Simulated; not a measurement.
**Run report: EuF2, single-point calculation**

- system: EuF2 (3 atoms in the cell)
- method: DFT PBE+U, scalar-relativistic, plane waves, PAW, Ueff = 6 eV on Eu f, spin-polarised

The structure was built on a prototype by a generator; it need not be a known phase. Figures and captions count atoms from 1; the log counts them from 0 in places.

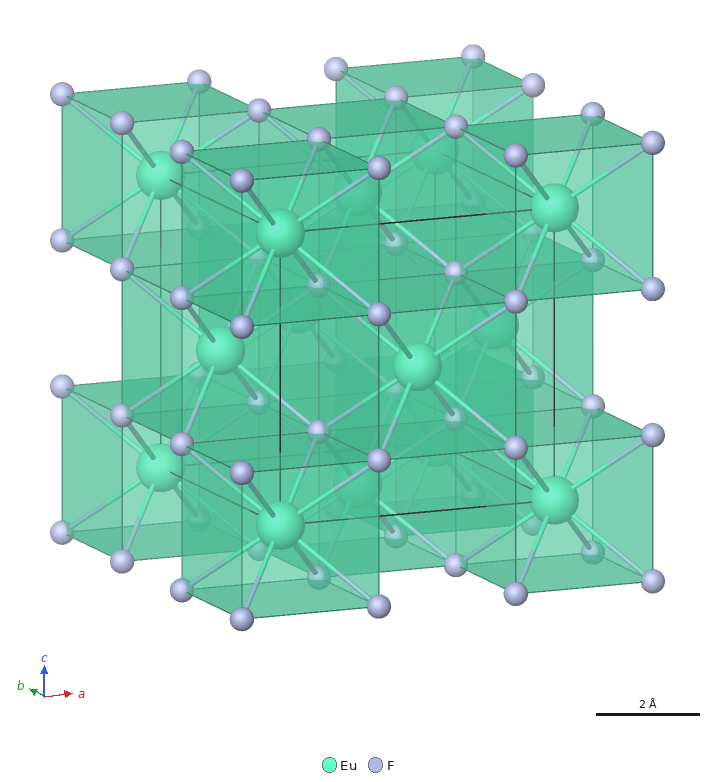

**Figure 1.** The input geometry (polyhedral view of the cell 4 times as large as that of the calculation, set on its symmetry axes, seen slightly off an axis; polyhedra are completed across the faces of the cell). An atom can appear more than once, as a periodic image.

Input
```yaml
crystal:
  lattice:
    - [0.0, 2.90762699, 2.90762699]
    - [2.90762699, 0.0, 2.90762699]
    - [2.90762699, 2.90762699, 0.0]
  atoms:
    - { symbol: Eu, position: [0.0, 0.0, 0.0], spin: 7.0 }
    - { symbol: F, position: [0.25, 0.25, 0.25] }
    - { symbol: F, position: [0.75, 0.75, 0.75] }
basis:
  ecutwfc: 420
kpoints:
  mp_grid: { grid: [6, 6, 6] }
hamiltonian:
  xc: pbe
  hubbard: { sites: [{ species: Eu, l: f, u_eff: 6.0 }] }
scf:
  occupations: { method: gaussian, width: 0.1 }
  lower_state_search: "off"
output:
  forces: true
  stress: true
  eigenvalues: true
  populations: true
  hubbard: { sites: [{ species: Eu, l: f }] }
magnetization:
  spin_polarized: true
```

Hardware: 8 threads of Arm Neoverse V1, 24 GiB of memory available, shared host.

Run as:
```bash
dft run input.yaml --threads 8 --pin off --max-ram 14336MiB --backend cpu --events-out ev --progress --plain --runs-dir out
```

What the program printed
```
Eu: projections on atomic orbitals take those of the free atom [Kr 4d10] 4f7 5s2 5p6 5d0 6s2, of charge +0.00 (hamiltonian.pseudopotentials.projection_atoms); the dataset's partial waves leave at most 1.0e-3 of an orbital's norm unspanned inside its sphere
F: projections on atomic orbitals take those of the free atom [He] 2s2 2p5, of charge +0.00 (hamiltonian.pseudopotentials.projection_atoms); the dataset's partial waves leave at most 1.6e-8 of an orbital's norm unspanned inside its sphere
Engine: dft, aarch64-unknown-linux-gnu
Pseudopotentials: kind: paw
Pseudopotential: Eu, paw, valence charge 17, recommended cutoff 420 eV (normal), Eu.paw
Pseudopotential: F, paw, valence charge 7, recommended cutoff 420 eV (normal), F.paw
Functional definition: PBE
  parameter kappa = 0.804
  parameter beta = 0.06672455060314922
  exchange = pbe_x(kappa = kappa, mu = beta*pi^2/3)
  correlation = pbe_c(beta = beta)
Crystal: 3 atoms, lattice volume = 49.164 Å³
Basis set: ecut = 420 eV, 941 PW (Γ), exchange–correlation on 60×60×60 points (8 copies of the dense FFT grid, shifted against one another)
Bands: 23, of which v1, the nominal top of the filled ones, is band 16 counted from 1 (15 counted from 0)
Symmetry: 48 space group operations
Space group: Fm-3m (ITA 225), of the structure as read, at distance tolerance 3.7e-5 Å
Magnetic group: BNS 225.116 (UNI 1618), of the structure as read, at distance tolerance 3.7e-5 Å
k-points: 16 of 216
Non-local potential: Eu, projectors of the file, l = 0: 3, l = 1: 2, l = 2: 2, l = 3: 3
Non-local potential: F, projectors of the file, l = 0: 2, l = 1: 2, l = 2: 1
PAW form: soft (Blöchl's): semilocal exchange-correlation on the pseudo side does not see the compensation charge
PAW one-centre angular grid: Eu, 590 points (default); XC on 64 Gauss nodes
PAW one-centre angular grid: F, 110 points (default); XC on 64 Gauss nodes
Initial density: superposition of atomic densities (chi_scale 0.1, normalization cell)
Starting moments: Σ|m| = 7 μB on 1 of 3 sites
Initial wavefunctions: pseudopotential atomic-orbital guess
Functional: x = pbe(κ = 0.804, μ = 0.2195149727645171), c = pbe(β = 0.06672455060314922)
SCF iter   1: F=—  HF=-10387.892563 eV  |F-HF|=—  |Δ(HF+E_count)|=         —  Δρ=2.99e-1 (↑2.99e-1 ↓2.26e-1)  dr2=6.13e0  dr2_m=3.01e1  M=7.000 μB ∫|m|=7.160 μB  β_m=1.00  ethr=3.10e-3  ⟨swp⟩=5.1  Hψ=2790  notcnv=0
preconditioner: auto → none  [insulator: Δε(μ)=4.395 eV  Ē_g=16.334 eV  σ=0.100 eV  W_gap=1.00  n_scr=14 (ndim 8)  ℏωp=28.5 eV  f_vac=0.000  D(μ)=0.00/eV (n_scr^D=0)  ε∞_Penn≈4.0]
SCF iter   2: F=—  HF=-10380.105146 eV  |F-HF|=—  |Δ(HF+E_count)|=    7.79e0  Δρ=4.63e-2 (↑4.63e-2 ↓2.52e-2)  dr2=5.98e-1  dr2_m=4.73e-1  M=7.000 μB ∫|m|=7.097 μB  β_m=1.00  ethr=3.10e-3  ⟨swp⟩=3.3  Hψ=2121  notcnv=0  defer=23
SCF iter   3: F=—  HF=-10382.954502 eV  |F-HF|=—  |Δ(HF+E_count)|=    2.85e0  Δρ=1.45e-2 (↑1.45e-2 ↓9.69e-3)  dr2=1.33e-1  dr2_m=1.32e-2  M=7.000 μB ∫|m|=7.079 μB  β_m=1.00  ethr=1.93e-3  ⟨swp⟩=3.8  Hψ=1994  notcnv=0  defer=35
SCF iter   4: F=—  HF=-10385.602809 eV  |F-HF|=—  |Δ(HF+E_count)|=    2.65e0  Δρ=6.72e-3 (↑6.72e-3 ↓3.30e-3)  dr2=7.14e-3  dr2_m=1.07e-2  M=7.000 μB ∫|m|=7.069 μB  β_m=0.30  ethr=4.29e-4  ⟨swp⟩=3.2  Hψ=1762  notcnv=0  defer=41
Mixer restart at iter 4: flushing history
spin-set hold released at iteration 4 (site moments contracting): the magnetisation degrees of freedom join the quasi-Newton model from the next iteration; the mixer history was flushed
SCF iter   5: F=—  HF=-10387.365133 eV  |F-HF|=—  |Δ(HF+E_count)|=    1.76e0  Δρ=6.33e-3 (↑3.08e-3 ↓6.33e-3)  dr2=3.64e-3  dr2_m=9.70e-3  M=7.000 μB ∫|m|=7.066 μB  β_m=0.65  ethr=2.30e-5  ⟨swp⟩=2.5  Hψ=1597  notcnv=0  defer=43
SCF iter   6: F=—  HF=-10388.877742 eV  |F-HF|=—  |Δ(HF+E_count)|=    1.51e0  Δρ=1.64e-2 (↑1.64e-2 ↓4.17e-3)  dr2=1.42e-1  dr2_m=2.61e-2  M=7.000 μB ∫|m|=7.050 μB  β_m=0.50  ethr=1.17e-5  ⟨swp⟩=4.4  Hψ=2774  notcnv=0  defer=50
SCF iter   7: F=—  HF=-10388.812650 eV  |F-HF|=—  |Δ(HF+E_count)|=   6.51e-2  Δρ=2.87e-3 (↑2.87e-3 ↓2.25e-3)  dr2=5.28e-4  dr2_m=2.80e-3  M=7.000 μB ∫|m|=7.057 μB  β_m=0.64  ethr=1.17e-5  ⟨swp⟩=3.6  Hψ=1994  notcnv=0  defer=47
SCF iter   8: F=—  HF=-10388.815949 eV  |F-HF|=—  |Δ(HF+E_count)|=   3.30e-3  Δρ=1.29e-3 (↑1.13e-3 ↓1.29e-3)  dr2=1.18e-3  dr2_m=2.01e-4  M=7.000 μB ∫|m|=7.057 μB  β_m=0.57  ethr=1.70e-6  ⟨swp⟩=2.1  Hψ=1336  notcnv=0  defer=44
SCF iter   9: F=—  HF=-10388.815761 eV  |F-HF|=—  |Δ(HF+E_count)|=   1.87e-4  Δρ=4.28e-4 (↑2.66e-4 ↓4.28e-4)  dr2=6.24e-5  dr2_m=3.62e-5  M=7.000 μB ∫|m|=7.057 μB  β_m=0.55  ethr=1.70e-6  ⟨swp⟩=2.0  Hψ=1169  notcnv=0  defer=44
SCF iter  10: F=—  HF=-10388.815757 eV  |F-HF|=—  |Δ(HF+E_count)|=   4.08e-6  Δρ=8.32e-5 (↑2.38e-5 ↓8.32e-5)  dr2=1.34e-6  dr2_m=1.22e-6  M=7.000 μB ∫|m|=7.057 μB  β_m=0.77  ethr=2.01e-7  ⟨swp⟩=2.2  Hψ=1094  notcnv=0  defer=44
iter 11 met the thresholds in force, and the SCF goes on: an eigenvalue changes by 1.43 meV, over its tolerance of 0.50 meV (output.eigenvalues, Limitations)
SCF iter  11: F=-10388.815758 eV  HF=-10388.815758 eV  |F-HF|=6.49e-8  |Δ(HF+E_count)|=   7.31e-7  Δρ=8.28e-6 (↑8.28e-6 ↓4.63e-6)  dr2=7.25e-8  dr2_m=4.47e-9  M=7.000 μB ∫|m|=7.057 μB  β_m=0.82  ethr=3.23e-10  ⟨swp⟩=7.5  Hψ=4298  notcnv=0
iter 12 met the thresholds in force, and the SCF goes on: an eigenvalue changes by 0.06 meV, over its tolerance of 0.05 meV (output.eigenvalues, Limitations)
SCF iter  12: F=-10388.815758 eV  HF=-10388.815758 eV  |F-HF|=2.96e-10  |Δ(HF+E_count)|=   2.25e-8  Δρ=1.13e-6 (↑9.63e-7 ↓1.13e-6)  dr2=2.30e-10  dr2_m=3.72e-10  M=7.000 μB ∫|m|=7.057 μB  β_m=1.00  ethr=2.34e-10  ⟨swp⟩=3.2  Hψ=2677  notcnv=0
Mixer restart at iter 12: flushing history
SCF iter  13: F=-10388.815758 eV  HF=-10388.815758 eV  |F-HF|=3.82e-10  |Δ(HF+E_count)|=  5.71e-10  Δρ=5.91e-7 (↑5.91e-7 ↓2.43e-7)  dr2=2.34e-10  dr2_m=2.70e-11  M=7.000 μB ∫|m|=7.057 μB  ethr=1.00e-12  ⟨swp⟩=1.2  Hψ=2048  notcnv=0
SCF 1 converged in 13 iterations: F = -10388.815758 eV  dr2 = 2.34e-10
  greatest PAW one-centre occupation: 1.000 electrons in one spin orbital (limit 2), on the Eu atom at site 0 (counted from 0), in its partial waves of l = 0
```

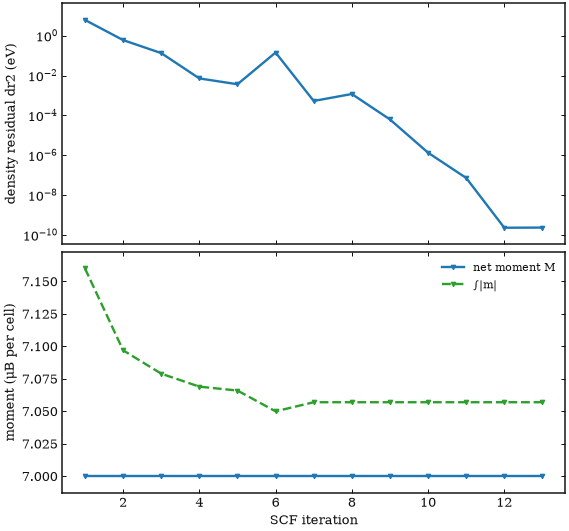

**Figure 2.** Convergence of the self-consistent field: density residual dr2 and magnetic moment against the SCF iteration. The residual falls unevenly and jumps up by a factor of two or more 2 times on the way down. The net moment stays at 7.0 μB per cell.

```
SCF converged after 13 iterations
an eigenvalue changed by more than its tolerance at an iteration that met the thresholds in force, so the SCF went on 2 times, its first undamped step at iteration 12: the last check found none over its tolerance
Magnetization: 7.0000 μB (19.0000 up, 12.0000 down)
Absolute magnetization: 7.0571 μB (∫|ρ↑−ρ↓|, with the PAW one-centre terms)
Spin contamination: 0.0052 ħ² per cell (⟨S²⟩ above its minimum at these occupations)
Per-site moments (μB) at R_I (Å): [(6.7698696519036305, 1.0387075207035787), (-0.004614380591663788, 1.0387075207035787), (-0.004614380591664035, 1.0387075207035787)]
Free energy (F): -10388.815758 eV
Harris-Foulkes:  -10388.815758 eV  (|F-HF|=3.82e-10)
Internal energy: -10388.815758 eV  (E = F + TS)
E sigma→0 (E₀):  -10388.815758 eV
Fermi energy:    10.192726 eV
--- Per-component energies (eV) ---
  E_band       = -52.474559
  E_kinetic    = 764.148676
  E_local      = -3044.782722  (includes V_loc(G=0)·N_el)
  E_nonlocal   = 631.803651
  E_hartree    = 1193.931753
  E_xc         = -337.169171
  E_vxc        = -407.869829  (∫ρ·V_xc dr)
  E_hubbard    = 0.082765  (on-site DFT+U / exact-exchange correction)
  E_vhub       = -20.870926  (the Hubbard potential's part of the band-sum identity)
  E_paw        = -6795.208504  (= ΣΔE_a)
  E_vpaw       = -362.770243  (= ΣTr[D̂ρ^β])
  E_aug_tail   = 0.004189  (compensation charges beyond the density's cutoff)
  E_ewald      = -2801.626396
  E_smearing   = -0.000000  (= −TS)
  E_closure    = 0.000000  (closes the sum)
  Σ components = -10388.815758   (vs F -10388.815758, Δ=0.00e0)
--- Forces (eV/Å), atoms counted from 1 ---
  atom   1  Eu    -0.00000000     0.00000000     0.00000000
  atom   2  F      0.00000000     0.00000000    -0.00000000
  atom   3  F     -0.00000000     0.00000000    -0.00000000
  max |Σ_I F_I| component: 4.63e-18 eV/Å
--- Stress (GPa, compression-positive) ---
        3.411014      -0.000000      -0.000000
       -0.000000       3.411014       0.000000
        0.000000      -0.000000       3.411014
  P = ⅓ Tr σ = 3.4110 GPa (34.110 kbar)
--- Band table (eV; the first three rows and the last of 32) ---
  k-point 0 ↑: bands = ["-30.0846", "-14.5768", "-14.1643", "-8.9075", "-8.9075", "-8.9075", "3.0581", "3.0581", "3.0581", "4.5980", "4.5980", "4.5980", "8.6870", "8.6870", "8.6870", "8.7641", "8.7974", "8.7974", "8.7974", "11.4495", "14.1855", "14.1855", "16.8243"]
  k-point 1 ↑: bands = ["-30.0770", "-14.6140", "-14.2026", "-8.9254", "-8.9254", "-8.8587", "3.1715", "3.1715", "3.2959", "4.3752", "4.5352", "4.5352", "8.6723", "8.6723", "8.6883", "8.7281", "8.7829", "8.7854", "8.7854", "12.1367", "14.2218", "14.2218", "16.5065"]
  k-point 2 ↑: bands = ["-30.0615", "-14.6563", "-14.3155", "-8.9611", "-8.9611", "-8.7518", "3.4199", "3.4199", "3.7712", "4.0249", "4.3882", "4.3882", "8.5916", "8.6355", "8.6355", "8.6907", "8.7831", "8.7831", "8.8279", "13.5107", "14.2986", "14.2986", "15.9225"]
  k-point 15 ↓: bands = ["-26.8972", "-14.6289", "-14.4497", "-6.8285", "-6.6626", "-6.3592", "3.0642", "3.8162", "4.1720", "4.4008", "4.5715", "4.7549", "13.2461", "15.5616", "16.1385", "16.5668", "18.1709", "19.0480", "19.1018", "19.2416", "19.3302", "19.3640", "19.3726"]
Occupation matrices written to [file]
--- Löwdin populations: 3 sites ---
  site symbol       q [e]    m [muB]
     0     Eu     16.1376     7.0089
     1      F      7.4103    -0.0068
     2      F      7.4103    -0.0068
  spilling = 0.001349 (of n_electrons = 31.000000)
--- Occupation matrices: 1 shell (run DFT+U table (all-electron-ortho-atomic); ε = 8.87e-6) ---
  Eu0 f_4F: site group Oh (m-3m)
  Eu0 f_4F up     Tr n = 6.9922  λ = 0.998 0.998 0.998 0.999 1.000 1.000 1.000  [3× z3 0.33 (T1u 1.00) T1u(1.00) | xyz 1.00 (A2u 1.00) A2u(1.00) | 3× z(x2-y2) 0.33 (T2u 1.00) T2u(1.00)]
  Eu0 f_4F dn     Tr n = 0.0199  λ = 0.002 0.002 0.002 0.002 0.002 0.002 0.007  [3× z(x2-y2) 0.33 (T2u 1.00) T2u(1.00) | 3× z3 0.33 (T1u 1.00) T1u(1.00) | xyz 1.00 (A2u 1.00) A2u(1.00)]
  Tr n, λ and their labels are of the run-group-symmetrised matrices; stabiliser: 48 of 96 elements of G0×{1,Θ} (closed), max defect 3.9e-15 at τ = 1.9e-6
```

File populations.tsv
```
# site	symbol	l	j	q_up	q_dn
# orbitals = lowdin
# n_electrons = 31.000000
# spilling = 0.001349
# projection_atom_Eu: [Kr 4d10] 4f7 5s2 5p6 5d0 6s2
# projection_atom_F: [He] 2s2 2p5
0	Eu	0_5S	-	0.968015	0.969831
0	Eu	0_6S	-	0.121306	0.113967
0	Eu	1_5P	-	2.984883	2.978923
0	Eu	2_5D	-	0.505816	0.473654
0	Eu	3_4F	-	6.993241	0.027959
1	F	0_2S	-	0.914374	0.913469
1	F	1_2P	-	2.787361	2.795092
2	F	0_2S	-	0.914374	0.913469
2	F	1_2P	-	2.787361	2.795092
```

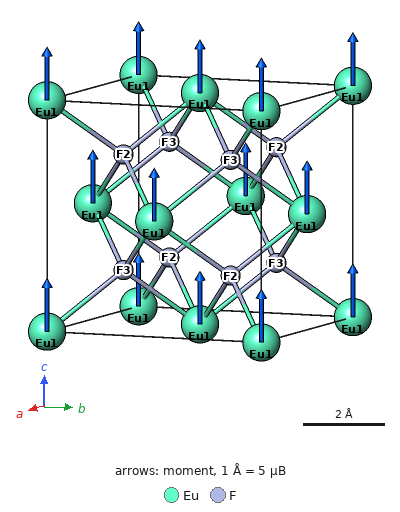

**Figure 3.** Magnetic moments of the sites as blue arrows (ball-and-stick view of the cell 4 times as large as that of the calculation, set on its symmetry axes, seen slightly off an axis; atoms are numbered from 1 in the order of the input); small moments hardly show. The run is collinear, so the axis drawn is arbitrary. Site moments: Eu1 (6.77 μB). They are counted near the atoms and needn't add up to the moment of the cell.

Summary

- outcome: converged
- space group (tolerance 0.01 Å): Fm-3m (225)
- electrons treated: 31
- free energy: −10388.8158 eV
- Fermi energy: 10.193 eV
- gap on the k-point mesh: 2.52 eV
- net moment of the cell: 7.00 μB
- integrated absolute moment: 7.06 μB
- pressure: 3.41 GPa
- largest force (length of the vector): under 0.001 eV/Å
- wall time: 1.3 s (CPU time 7 s)
- peak memory: 0.39 GiB

Notes

The electronic state found may not be the lowest one. DFT+U on an f shell has many self-consistent states, and spin–orbit coupling is left out here.
